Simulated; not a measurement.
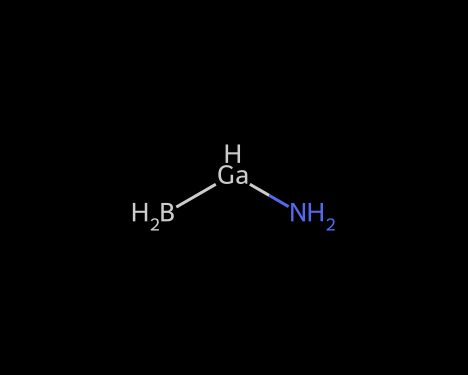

Simulated data, not a measurement (program: the program).

Q: Give its SMILES.

A: [BH2][GaH][NH2]

Q: Give the formula, hydrogens included.

A: BGaH5N.

Q: An optimisation with PBE0-D4/def2-TZVP gave a structure of which point group?

A: Cs.

Time and hardware: the PBE0-D4/def2-TZVP relaxation behind this (8 atoms in its input) took 34 s of wall time on 2 threads of Arm Neoverse V1. The host was shared with other jobs. The program was a development build.
